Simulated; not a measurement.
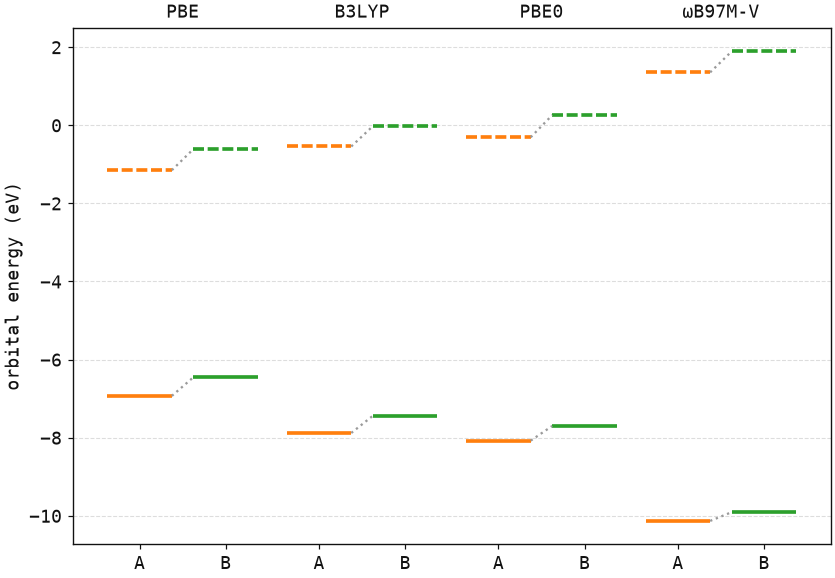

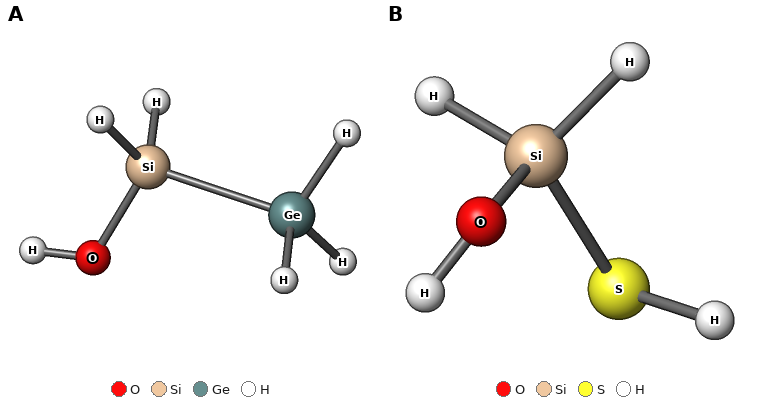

One change: A, GeSiH₆O (SMILES O[SiH2][GeH3]), becomes B, SiH₄SO (SMILES O[SiH2]S). GeH₃ on Si is replaced by SH. HOMO (solid) and LUMO (dashed) computed in def2-TZVPP at PBE0-D4/def2-TZVP geometries, both minima by their frequencies, gas phase. Empty levels above zero depend strongly on the basis.

What does the change do to HOMO and LUMO?

Answer. PBE: the HOMO rises by 0.48 eV, the LUMO rises by 0.54 eV, and the separation goes from 5.78 to 5.84 eV. B3LYP: the HOMO rises by 0.44 eV, the LUMO rises by 0.52 eV, and the separation goes from 7.34 to 7.42 eV. PBE0: the HOMO rises by 0.38 eV, the LUMO rises by 0.57 eV, and the separation goes from 7.77 to 7.96 eV. ωB97M-V: the HOMO rises by 0.22 eV, the LUMO rises by 0.54 eV, and the separation goes from 11.49 to 11.80 eV.

Do the functionals agree on the effect?

Answer. They agree on the direction for both levels; the HOMO shift lies between 0.22 and 0.48 eV and the LUMO shift between 0.52 and 0.57 eV, while the separations themselves differ by up to 6.0 eV between functionals.
